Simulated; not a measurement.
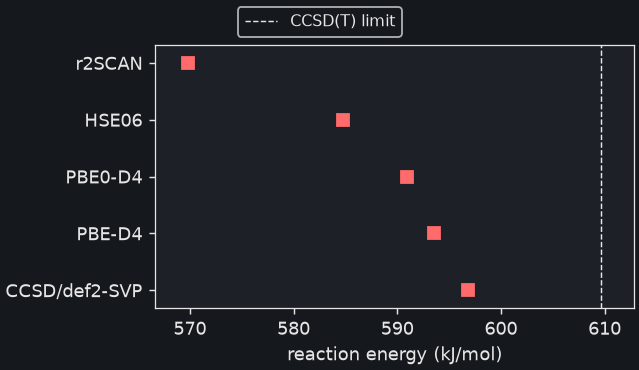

Electronic reaction energy of CH₈BGeN (B[N](C)[GeH3]) → BH₂ ([BH2]) [doublet] + CH₆GeN (C[N][GeH3]) [doublet] (SMILES in brackets) at several levels (functionals in def2-TZVPP unless a basis is named), isolated molecules at PBE0-D4 triple-zeta geometries, minima by their frequencies, no zero-point or thermal terms. The line is frozen-core CCSD(T) at the basis limit (MP2 extrapolated from triple and quadruple zeta, plus CCSD(T) less MP2 in a smaller set). No dispersion term is added to r2SCAN and HSE06. The distance of CCSD/def2-SVP to the limit includes basis error. The limit lies 9.3 kJ/mol from CCSD(T)/def2-TZVPP, so the line itself is uncertain by a part of that.

Question: What do zero-point energy and temperature add?

Answer: Zero-point change −32.3 kJ/mol; at 298.15 K and 1 bar the CCSD(T) limit plus thermal terms gives an enthalpy of reaction of 585.3 and a free energy of 529.3 kJ/mol (harmonic PBE0-D4 modes, ideal gas).

Question: Give the values.

Answer:
| level | kJ/mol | less CCSD(T) limit |
| --- | --- | --- |
| r2SCAN | 569.8 | −39.9 |
| HSE06 | 584.8 | −24.9 |
| PBE0-D4 | 590.9 | −18.8 |
| PBE-D4 | 593.6 | −16.1 |
| CCSD/def2-SVP | 596.8 | −12.9 |
| CCSD(T) limit | 609.7 | 0.0 |

Known limits of this run: no scalar relativity up to krypton; outer-core shells are correlated without core-valence functions, which makes the correlated values less sure.
